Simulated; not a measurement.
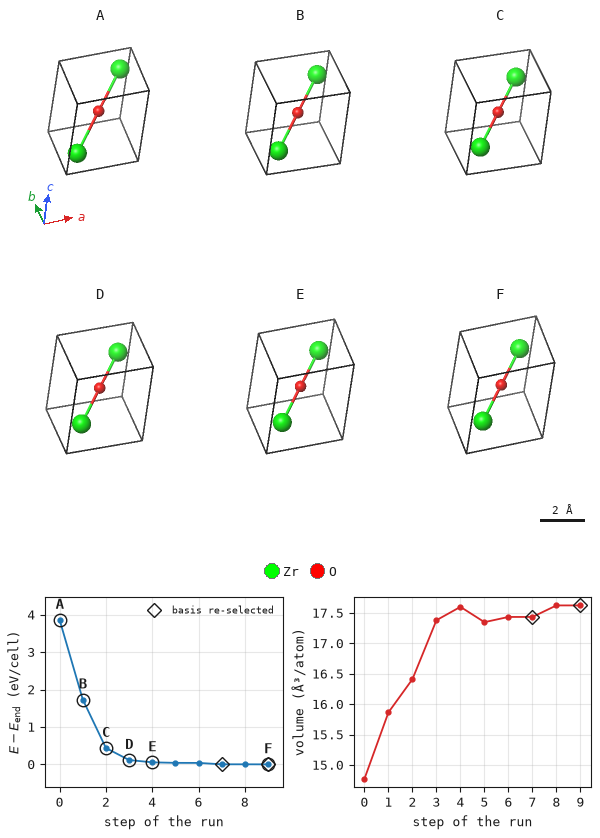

Frames of a relaxation of crystalline Zr2O (a generated structure, set up in R-3m) (coarse preliminary run), marked on the history of the run. A ball-and-stick model of the cell of the calculation, seen from a free direction.

Theory: DFT PBE, scalar-relativistic, plane waves, PAW. Set-up: plane-wave cutoff 420 eV; k-point mesh 6 × 6 × 6; occupations gaussian; smearing width 0.1 eV; no spin polarisation; cell and atoms relaxed; force threshold 0.04 eV/Å; at most 70 steps.

Question: Describe the path.

Answer: The energy falls by 3.862 eV per cell of the calculation in 7 accepted moves (9 points after the start). The largest force component goes from 4.8 to 0.014 eV/Å. Pressure: 12.94 GPa at the start and −0.09 GPa at the end. The SCF was repeated twice at an unchanged geometry on a basis and grid sized afresh for the cell, which shifted the energy by 37.0 meV per cell of the calculation at most. The largest moves relative to the cell, 0.52 Å, are those of Zr atoms. O stays in place. Cell: a = b = c 3.578 → 3.807 Å (+6.4 %), α 81.2° → 79.9°, β 81.2° → 79.9°, γ 81.2° → 79.9°. Volume +19.3 %. Near-neighbour distances that change, for instance: Zr–Zr 2.383 → 3.622 Å, Zr–Zr 3.564 → 3.191 Å, Zr–Zr 2.688 → 3.017 Å, O–Zr 2.350 → 2.022 Å. The space group stays R-3m (No. 166). From step 0 to 1: Zr atoms move most (0.17 Å), volume +7.4 %, energy −2.130 eV per cell of the calculation. From step 1 to 2: Zr atoms move most (0.19 Å), volume +3.4 %, energy −1.296 eV per cell of the calculation. From step 2 to 3: Zr atoms move most (0.05 Å), volume +5.9 %, energy −0.321 eV per cell of the calculation. From step 3 to 4: Zr atoms move most (0.04 Å), volume +1.3 %, energy −61.2 meV per cell of the calculation. From step 4 to 9: Zr atoms move most (0.03 Å), volume +0.1 %, energy −54.2 meV per cell of the calculation.

| step | E − E(0), meV/atom | largest force component, eV/Å | pressure, GPa | volume, Å³/atom | note |
| --- | --- | --- | --- | --- | --- |
| 0 | 0.00 | 4.7948 | 12.94 | 14.773 |  |
| 1 | -709.84 | 5.0583 | 9.89 | 15.865 |  |
| 2 | -1142.00 | 0.4998 | 13.46 | 16.411 |  |
| 3 | -1249.01 | 0.3676 | 2.71 | 17.381 |  |
| 4 | -1269.41 | 0.0585 | 0.35 | 17.600 |  |
| 5 | -1274.14 | 0.0784 | 0.39 | 17.349 |  |
| 6 | -1274.63 | 0.0157 | 0.06 | 17.435 |  |
| 7 | -1286.96 | 0.0062 | 0.99 | 17.435 | same geometry, new basis |
| 8 | -1287.13 | 0.0146 | -0.09 | 17.624 |  |
| 9 | -1287.46 | 0.0145 | -0.09 | 17.624 | same geometry, new basis |

Timing: the PBE cell relaxation behind this (3 atoms in its input) took 12 s on one thread of Intel Xeon Platinum 8488C (Sapphire Rapids), with a peak memory of 0.42 GiB. Launch command: `dft run input.yaml --threads 1 --pin off --max-ram 2560MiB --backend cpu --events-out ev --progress --plain --runs-dir out`. The host was shared, and the program was a development build.
